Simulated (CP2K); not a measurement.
# PM3 run of C2H2BCl (SMILES ClB1C=C1)

Aim: the energy difference between two shapes of C2H2BCl at PM3, from 2 runs. 

Program for the calculation: CP2K 2026.2.

2 further runs of the same task are left out: 2 that didn't finish.

**1. Starting point**

C2H2BCl: 6 atoms, total charge 0, spin state singlet. SMILES: `ClB1C=C1`. Geometry: relaxed at GFN2-xTB.

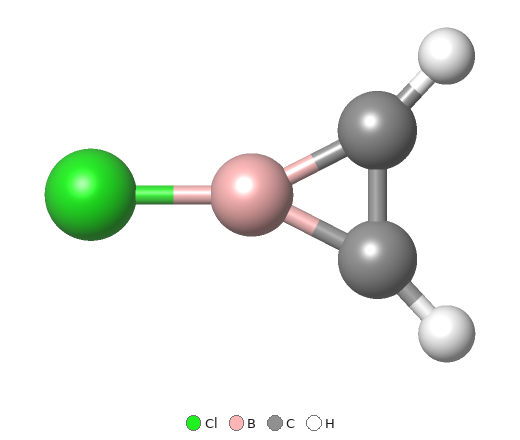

The structure, seen from a chosen angle (chlorine green, boron pink, carbon grey, hydrogen white).

**2. The energy at PM3**

molecule.pdb reads:

```
HETATM    1 Cl   MOL A   1      -1.126  -0.595   2.194  1.00  0.00          CL
HETATM    2 B    MOL A   1      -0.375  -0.198   0.729  1.00  0.00           B
HETATM    3 C    MOL A   1       0.397   0.714  -0.158  1.00  0.00           C
HETATM    4 C    MOL A   1       0.030  -0.488  -0.674  1.00  0.00           C
HETATM    5 H    MOL A   1       0.933   1.580  -0.490  1.00  0.00           H
HETATM    6 H    MOL A   1       0.142  -1.013  -1.601  1.00  0.00           H
END
```

molecule.inp reads:

```
&GLOBAL
  PROJECT molecule
  RUN_TYPE ENERGY
  PRINT_LEVEL MEDIUM
&END GLOBAL
&FORCE_EVAL
  METHOD QS
  &DFT
    CHARGE 0
    MULTIPLICITY 1
    # Quickstep
    &QS
      METHOD PM3
      EPS_DEFAULT 1.0E-10
      &SE
        &COULOMB
          CUTOFF [angstrom] 50
          RC_RANGE [angstrom] 0
        &END COULOMB
        &EXCHANGE
          CUTOFF [angstrom] 50
          RC_RANGE [angstrom] 0
        &END EXCHANGE
      &END SE
    &END QS
    &POISSON
      PERIODIC NONE
      POISSON_SOLVER ANALYTIC
    &END POISSON
    # SCF settings
    &SCF
      SCF_GUESS ATOMIC
      EPS_SCF 1.0E-07
      MAX_SCF 30
      &OT ON
        MINIMIZER DIIS
        PRECONDITIONER FULL_ALL
      &END OT
      &OUTER_SCF
        EPS_SCF 1.0E-07
        MAX_SCF 10
      &END OUTER_SCF
    &END SCF
    &PRINT
      &MOMENTS
        PERIODIC F
        REFERENCE COM
        MAX_MOMENT 1
      &END MOMENTS
      &MO_CUBES
        NLUMO 1
        NHOMO -1
        WRITE_CUBE F
      &END MO_CUBES
      &HIRSHFELD OFF
      &END HIRSHFELD
    &END PRINT
  &END DFT
  &SUBSYS
    # box in angstrom
    &CELL
      ABC [angstrom] 12.1 12.6 13.8
      PERIODIC NONE
    &END CELL
    &TOPOLOGY
      COORD_FILE_NAME molecule.pdb
      COORD_FILE_FORMAT PDB
      CONN_FILE_FORMAT OFF
      &CENTER_COORDINATES
      &END CENTER_COORDINATES
    &END TOPOLOGY
  &END SUBSYS
&END FORCE_EVAL
```

Command:

```
$ OMP_NUM_THREADS=1 cp2k.psmp molecule.inp > molecule.out
```

The log of the run:

```text
CP2K| version string:                                       CP2K version 2026.2
 CP2K| Input file name                                              molecule.inp

 GLOBAL| Basis set file name                                           BASIS_SET
 GLOBAL| Potential file name                                           POTENTIAL
 GLOBAL| Coordinate file name                                       molecule.pdb
 GLOBAL| Method name                                                        CP2K
 GLOBAL| Project name                                                   molecule
 GLOBAL| Run type                                                         ENERGY
 GLOBAL| FFT library                                                       FFTW3
 GLOBAL| Diagonalization library                                       ScaLAPACK
 GLOBAL| Global print level                                               MEDIUM
 GLOBAL| Total number of message passing processes                             1
 GLOBAL| Number of threads for this process                                    1
 GLOBAL| CPU model name                                                  UNKNOWN

 CELL| Volume [angstrom^3]:                                          2103.948000
 CELL| Vector a [angstrom]:      12.100     0.000     0.000   |a| =    12.100000
 CELL| Vector b [angstrom]:       0.000    12.600     0.000   |b| =    12.600000
 CELL| Vector c [angstrom]:       0.000     0.000    13.800   |c| =    13.800000
 CELL| Angle (b,c), alpha [degree]:                                    90.000000
 CELL| Angle (a,c), beta  [degree]:                                    90.000000
 CELL| Angle (a,b), gamma [degree]:                                    90.000000
 CELL| Numerically orthorhombic:                                             YES
 CELL| Periodicity                                                          NONE

                                   2008 - 2015

 SEMIEMPIRICAL|                             Coulomb Integral cutoff/taper values
 SEMIEMPIRICAL| Cutoff [a.u.]                                             94.486
 SEMIEMPIRICAL| Taper  [a.u.]                                             94.486
 SEMIEMPIRICAL| Range  [a.u.]                                              0.000

 SEMIEMPIRICAL|                            Exchange Integral cutoff/taper values
 SEMIEMPIRICAL| Cutoff [a.u.]                                             94.486
 SEMIEMPIRICAL| Taper  [a.u.]                                             94.486
 SEMIEMPIRICAL| Range  [a.u.]                                              0.000

 ATOMIC KIND INFORMATION

  1. Atomic kind: CL                                    Number of atoms:       1

     Orbital Basis Set                                           Chlorine_STO-6G

       Number of orbital shell sets:                                           2
       Number of orbital shells:                                               2
       Number of primitive Cartesian functions:                               12
       Number of Cartesian basis functions:                                    4
       Number of spherical basis functions:                                    4
       Norm type:                                                              2

     AE Potential information for                                       Chlorine
       Gaussian exponent of the core charge distribution:               2.040608
       Electronic configuration (s p d ...):                       2   5   0   0

  2. Atomic kind: B                                     Number of atoms:       1

     Orbital Basis Set                                              Boron_STO-6G

       Number of orbital shell sets:                                           2
       Number of orbital shells:                                               2
       Number of primitive Cartesian functions:                               12
       Number of Cartesian basis functions:                                    4
       Number of spherical basis functions:                                    4
       Norm type:                                                              2

     AE Potential information for                                          Boron
       Gaussian exponent of the core charge distribution:               2.974420
       Electronic configuration (s p d ...):                       2   1   0   0

  3. Atomic kind: C                                     Number of atoms:       2

     Orbital Basis Set                                             Carbon_STO-6G

       Number of orbital shell sets:                                           2
       Number of orbital shells:                                               2
       Number of primitive Cartesian functions:                               12
       Number of Cartesian basis functions:                                    4
       Number of spherical basis functions:                                    4
       Norm type:                                                              2

     AE Potential information for                                         Carbon
       Gaussian exponent of the core charge distribution:               3.373250
       Electronic configuration (s p d ...):                       2   2   0   0

  4. Atomic kind: H                                     Number of atoms:       2

     Orbital Basis Set                                           Hydrogen_STO-6G

       Number of orbital shell sets:                                           1
       Number of orbital shells:                                               1
       Number of primitive Cartesian functions:                                6
       Number of Cartesian basis functions:                                    1
       Number of spherical basis functions:                                    1
       Norm type:                                                              2

     AE Potential information for                                       Hydrogen
       Gaussian exponent of the core charge distribution:              12.500000
       Electronic configuration (s p d ...):                       1   0   0   0

 MOLECULE KIND INFORMATION

 All atoms are their own molecule, skipping detailed information

 TOTAL NUMBERS AND MAXIMUM NUMBERS

  Total number of            - Atomic kinds:                                   4
                             - Atoms:                                          6
                             - Shell sets:                                    10
                             - Shells:                                        10
                             - Primitive Cartesian functions:                 60
                             - Cartesian basis functions:                     18
                             - Spherical basis functions:                     18

  Maximum angular momentum of the orbital basis functions:                     1

 MODULE QUICKSTEP: ATOMIC COORDINATES IN ANGSTROM

   Atom Kind Element         X             Y             Z       Z(eff)     Mass
      1    1 CL   17      5.020500      5.421500      8.797500   7.0000  35.4530
      2    2 B     5      5.771500      5.818500      7.332500   3.0000  10.8110
      3    3 C     6      6.543500      6.730500      6.445500   4.0000  12.0107
      4    3 C     6      6.176500      5.528500      5.929500   4.0000  12.0107
      5    4 H     1      7.079500      7.596500      6.113500   1.0000   1.0079
      6    4 H     1      6.288500      5.003500      5.002500   1.0000   1.0079

 SCF PARAMETERS         Density guess:                                    ATOMIC
                        --------------------------------------------------------
                        max_scf:                                              30
                        max_scf_history:                                       0
                        max_diis:                                              4
                        --------------------------------------------------------
                        eps_scf:                                        1.00E-07
                        eps_scf_history:                                0.00E+00
                        eps_diis:                                       0.00E+00
                        eps_eigval:                                     1.00E-05
                        --------------------------------------------------------
                        level_shift [a.u.]:                             0.000000
                        --------------------------------------------------------
                        Outer loop SCF in use
                        No variables optimised in outer loop
                        eps_scf                                         1.00E-07
                        max_scf                                               10
                        No outer loop optimization
                        step_size                                       5.00E-01

 PW_GRID| Information for grid number                                          1
 PW_GRID| Cutoff [a.u.]                                                      1.0
 PW_GRID| spherical cutoff:                                                   NO
 PW_GRID|   Bounds   1             -6       5                Points:          12
 PW_GRID|   Bounds   2             -6       5                Points:          12
 PW_GRID|   Bounds   3             -6       5                Points:          12
 PW_GRID| Volume element (a.u.^3)   8.217         Volume (a.u.^3)     14198.1450
 PW_GRID| Grid span                                                    FULLSPACE

 POISSON| Solver                                                        ANALYTIC
 POISSON| Periodicity                                                       NONE

 Extrapolation method: initial_guess

 Number of electrons:                                                         20
 Number of occupied orbitals:                                                 10
 Number of molecular orbitals:                                                10

 Number of orbital functions:                                                 18
 Number of independent orbital functions:                                     18

 SCF WAVEFUNCTION OPTIMIZATION

  ----------------------------------- OT ---------------------------------------
  Minimizer      : DIIS                : direct inversion
                                         in the iterative subspace
                                         using   7 DIIS vectors
                                         safer DIIS on
  Preconditioner : FULL_ALL            : diagonalization, state selective
  Precond_solver : DEFAULT
  stepsize       :    0.15000000                  energy_gap     :    0.08000000
  eps_taylor     :   0.10000E-15                  max_taylor     :             4
  ----------------------------------- OT ---------------------------------------

  Step     Update method      Time    Convergence         Total energy    Change
  ------------------------------------------------------------------------------
     1 OT DIIS     0.15E+00    0.0     0.40279611       -19.2909582634 -1.93E+01
     2 OT DIIS     0.15E+00    0.0     0.20967444       -21.8653442348 -2.57E+00
     3 OT DIIS     0.15E+00    0.0     0.11320220       -22.5027296577 -6.37E-01
     4 OT DIIS     0.15E+00    0.0     0.07851753       -22.7268493610 -2.24E-01
     5 OT DIIS     0.15E+00    0.0     0.06823183       -22.8216148061 -9.48E-02
     6 OT DIIS     0.15E+00    0.0     0.05811706       -22.9029034961 -8.13E-02
     7 OT SD       0.15E+00    0.0     0.06108764       -22.9649015823 -6.20E-02
     8 OT SD       0.15E+00    0.0     0.06053167       -23.0604847694 -9.56E-02
     9 OT SD       0.15E+00    0.0     0.05968116       -23.1533547498 -9.29E-02
    10 OT SD       0.15E+00    0.0     0.05940141       -23.2405405458 -8.72E-02
    11 OT SD       0.15E+00    0.0     0.05884025       -23.3217852267 -8.12E-02
    12 OT SD       0.15E+00    0.0     0.05686469       -23.3907601470 -6.90E-02
    13 OT DIIS     0.15E+00    0.0     0.05697365       -23.4382207919 -4.75E-02
    14 OT SD       0.15E+00    0.0     0.04573332       -23.4641764856 -2.60E-02
    15 OT DIIS     0.15E+00    0.0     0.03051121       -23.5073978863 -4.32E-02
    16 OT DIIS     0.15E+00    0.0     0.03463008       -23.5266591024 -1.93E-02
    17 OT DIIS     0.15E+00    0.0     0.01635217       -23.5716985777 -4.50E-02
    18 OT DIIS     0.15E+00    0.0     0.01612490       -23.5764210413 -4.72E-03
    19 OT DIIS     0.15E+00    0.0     0.02800249       -23.5618171458  1.46E-02
    20 OT DIIS     0.15E+00    0.0     0.00713958       -23.5836372968 -2.18E-02
    21 OT DIIS     0.15E+00    0.0     0.00663438       -23.5857935357 -2.16E-03
    22 OT DIIS     0.15E+00    0.0     0.00344236       -23.5880497506 -2.26E-03
    23 OT DIIS     0.15E+00    0.0     0.00245920       -23.5886288331 -5.79E-04
    24 OT DIIS     0.15E+00    0.0     0.00191294       -23.5888731639 -2.44E-04
    25 OT DIIS     0.15E+00    0.0     0.00148204       -23.5890982774 -2.25E-04
    26 OT DIIS     0.15E+00    0.0     0.00124729       -23.5892667014 -1.68E-04
    27 OT DIIS     0.15E+00    0.0     0.00094361       -23.5893514794 -8.48E-05
    28 OT DIIS     0.15E+00    0.0     0.00073528       -23.5894175439 -6.61E-05
    29 OT DIIS     0.15E+00    0.0     0.00061321       -23.5894576470 -4.01E-05
    30 OT DIIS     0.15E+00    0.0     0.00047778       -23.5894925879 -3.49E-05

  Leaving inner SCF loop after reaching    30 steps.

  Core-core repulsion energy [eV]:                            908.09909412694856
  Core Hamiltonian energy [eV]:                              -971.22132689916111
  Two-electron integral energy [eV]:                        -1157.56101003511139
  Electronic energy [eV]:                                   -1550.00183191671681

  Total energy [eV]:                                         -641.90273778976825

  Atomic reference energy [eV]:                               642.39258589417670
  Heat of formation [kcal/mol]:                                11.29616653706947

  outer SCF iter =    1 RMS gradient =   0.48E-03 energy =        -23.5894925879

  ----------------------------------- OT ---------------------------------------
  Minimizer      : DIIS                : direct inversion
                                         in the iterative subspace
                                         using   7 DIIS vectors
                                         safer DIIS on
  Preconditioner : FULL_ALL            : diagonalization, state selective
  Precond_solver : DEFAULT
  stepsize       :    0.15000000                  energy_gap     :    0.08000000
  eps_taylor     :   0.10000E-15                  max_taylor     :             4
  ----------------------------------- OT ---------------------------------------

  Step     Update method      Time    Convergence         Total energy    Change
  ------------------------------------------------------------------------------
     1 OT DIIS     0.15E+00    0.0     0.00158979       -23.5895080044 -1.54E-05
     2 OT DIIS     0.15E+00    0.0     0.00106263       -23.5895647364 -5.67E-05
     3 OT DIIS     0.15E+00    0.0     0.00027263       -23.5896123367 -4.76E-05
     4 OT DIIS     0.15E+00    0.0     0.00006679       -23.5896159212 -3.58E-06
     5 OT DIIS     0.15E+00    0.0     0.00002203       -23.5896161423 -2.21E-07
     6 OT DIIS     0.15E+00    0.0     0.00001042       -23.5896161673 -2.50E-08
     7 OT DIIS     0.15E+00    0.0     0.00000604       -23.5896161733 -6.03E-09
     8 OT DIIS     0.15E+00    0.0     0.00000226       -23.5896161757 -2.45E-09
     9 OT DIIS     0.15E+00    0.0     0.00000075       -23.5896161761 -3.45E-10
    10 OT DIIS     0.15E+00    0.0     0.00000053       -23.5896161761 -2.01E-11
    11 OT DIIS     0.15E+00    0.0     0.00000019       -23.5896161761 -1.79E-11
    12 OT DIIS     0.15E+00    0.0     0.00000006       -23.5896161761 -2.27E-12

  *** SCF run converged in    12 steps ***

  Core-core repulsion energy [eV]:                            908.09909412694856
  Core Hamiltonian energy [eV]:                              -971.34695821901437
  Two-electron integral energy [eV]:                        -1157.31647341033886
  Electronic energy [eV]:                                   -1550.00519492418380

  Total energy [eV]:                                         -641.90610079723524

  Atomic reference energy [eV]:                               642.39258589417670
  Heat of formation [kcal/mol]:                                11.21861373637332

  outer SCF iter =    2 RMS gradient =   0.57E-07 energy =        -23.5896161761
  outer SCF loop converged in   2 iterations or   42 steps

 POPULATION ANALYSIS

  # Atom   Element   Kind        Atomic population                    Net charge
       1      CL        1                 7.213667                     -0.213667
       2      B         2                 2.698376                      0.301624
       3      C         3                 4.204210                     -0.204210
       4      C         3                 4.204318                     -0.204318
       5      H         4                 0.839760                      0.160240
       6      H         4                 0.839669                      0.160331
 # Total charge                          20.000000                     -0.000000

 SE_DIPOLE| Dipole type                                             non-periodic
 SE_DIPOLE| Moment [a.u.]          -0.56906809      -0.30031406       1.10911555
 SE_DIPOLE| Moment [Debye]         -1.44642667      -0.76332213       2.81909026
 SE_DIPOLE| Derivative [a.u.]       0.00000000       0.00000000       0.00000000

 *** WARNING in qs_scf_post_se.F:140 :: Printing of MO cube files not ***
 *** implemented for Semi-Empirical method.                           ***

 ENERGY| Total FORCE_EVAL ( QS ) energy [hartree]            -23.589616176120156

 MEMORY| Estimated peak process memory [MiB]                                 138

 -------------------------------------------------------------------------------
 ----                             MULTIGRID INFO                            ----
 -------------------------------------------------------------------------------
 total grid count     :          1806              cutoff [a.u.]            1.00

 -------------------------------------------------------------------------------
 -                                                                             -
 -                                T I M I N G                                  -
 -                                                                             -
 -------------------------------------------------------------------------------
 SUBROUTINE                       CALLS  ASD         SELF TIME        TOTAL TIME
                                MAXIMUM       AVERAGE  MAXIMUM  AVERAGE  MAXIMUM
 CP2K                                 1  1.0    0.004    0.004    0.467    0.467
 qs_energies                          1  2.0    0.000    0.000    0.455    0.455
 scf_env_do_scf                       1  3.0    0.000    0.000    0.451    0.451
 scf_env_do_scf_inner_loop           42  4.0    0.003    0.003    0.438    0.438
 qs_scf_new_mos                      42  5.0    0.000    0.000    0.399    0.399
 qs_scf_loop_do_ot                   42  6.0    0.000    0.000    0.398    0.398
 ot_scf_mini                         42  7.0    0.001    0.001    0.380    0.380
 dbcsr_multiply_generic             899 10.2    0.023    0.023    0.347    0.347
 ot_mini                             42  8.0    0.000    0.000    0.265    0.265
 qs_ot_get_derivative                42  9.0    0.000    0.000    0.206    0.206
 make_m2s                          1798 11.2    0.011    0.011    0.140    0.140
 qs_ot_get_derivative_diag           29 10.0    0.001    0.001    0.116    0.116
 multiply_cannon                    899 11.2    0.058    0.058    0.099    0.099
 qs_ot_get_p                         44  7.9    0.000    0.000    0.082    0.082
 make_images                       1798 12.2    0.026    0.026    0.075    0.075
 -------------------------------------------------------------------------------

 -------------------------------------------------------------------------------
```

Wall time 0.88 s (1 thread of Arm Neoverse N1, shared host); peak memory 0.14 GiB.

(Part 1 of 2 ends here.)
